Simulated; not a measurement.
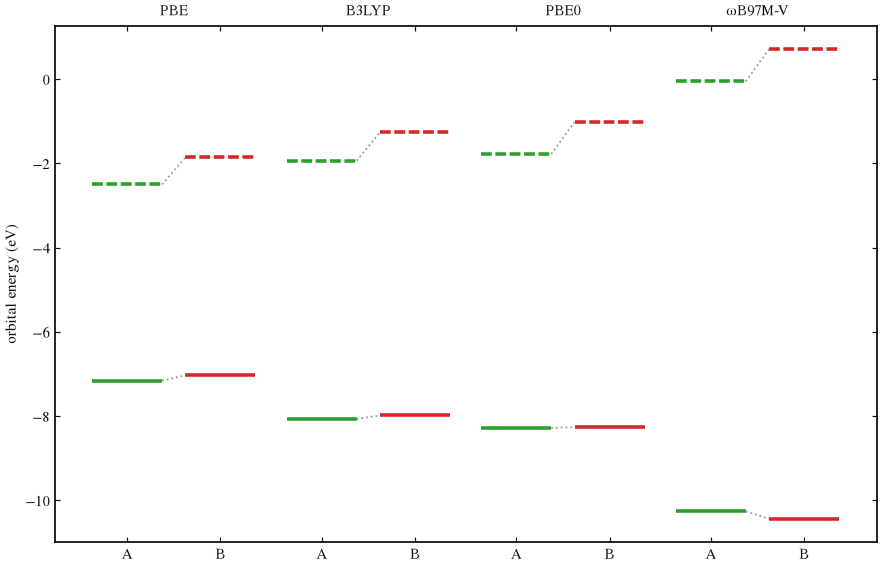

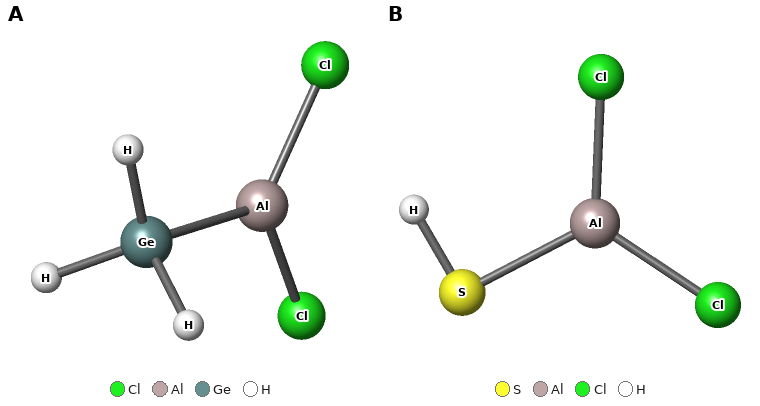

One change: A, AlGeH₃Cl₂ (SMILES [Cl][Al]([Cl])[GeH3]), becomes B, AlHSCl₂ (SMILES [SH][Al]([Cl])[Cl]). GeH₃ on Al is replaced by SH. HOMO (solid) and LUMO (dashed) computed in def2-TZVPP at PBE0-D4/def2-TZVP geometries, both minima by their frequencies, gas phase. Empty levels above zero depend strongly on the basis.

Q: What does the change do to HOMO and LUMO?

A: PBE: the HOMO rises by 0.13 eV, the LUMO rises by 0.65 eV, and the separation goes from 4.66 to 5.18 eV. B3LYP: the HOMO rises by 0.08 eV, the LUMO rises by 0.67 eV, and the separation goes from 6.13 to 6.72 eV. PBE0: the HOMO hardly moves, the LUMO rises by 0.76 eV, and the separation goes from 6.50 to 7.25 eV. ωB97M-V: the HOMO falls by 0.18 eV, the LUMO rises by 0.77 eV, and the separation goes from 10.21 to 11.15 eV.

Q: Do the functionals agree on the effect?

A: Not on every direction; the HOMO shift lies between −0.18 and 0.13 eV and the LUMO shift between 0.65 and 0.77 eV, while the separations themselves differ by up to 6.0 eV between functionals.
